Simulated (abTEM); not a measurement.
# How LiAg diffracts electrons along [001]

LiAg (space group Pm3̄m, No. 221), a = 3.193 Å. A parallel beam of 100 keV electrons enters along [001]; the intensities behind ever thicker crystals come from a multislice simulation (abTEM), averaged over 3 snapshots of vibrating atoms. Each diffracted beam stands for itself alone; its equivalents by symmetry are as strong.

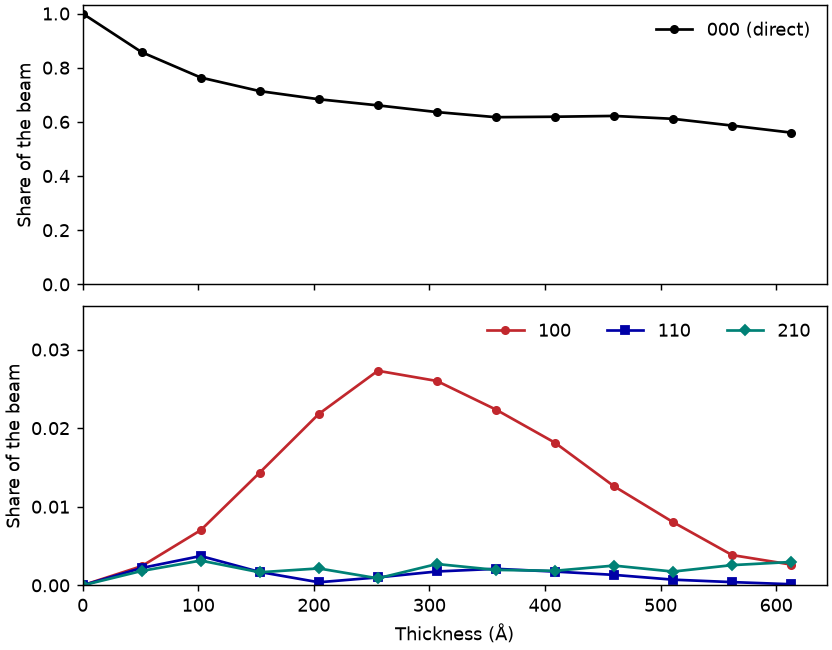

The direct beam weakens to 56 % at 613 Å. The strongest diffracted beam, 100, reaches 2.7 % at 255 Å. The potential includes the change by bonding. With free atoms instead, the largest difference among the thicknesses shown is on 000 at 613 Å: 58.5 instead of 56.0 %. The points lie 51 Å apart, so quicker swings would not show. The run says nothing on whether this crystal structure is the stable one.

Cost of the run (abTEM, diffraction pattern, LiAg): 24 s of wall time on 1 thread of Arm Neoverse V1, shared host.
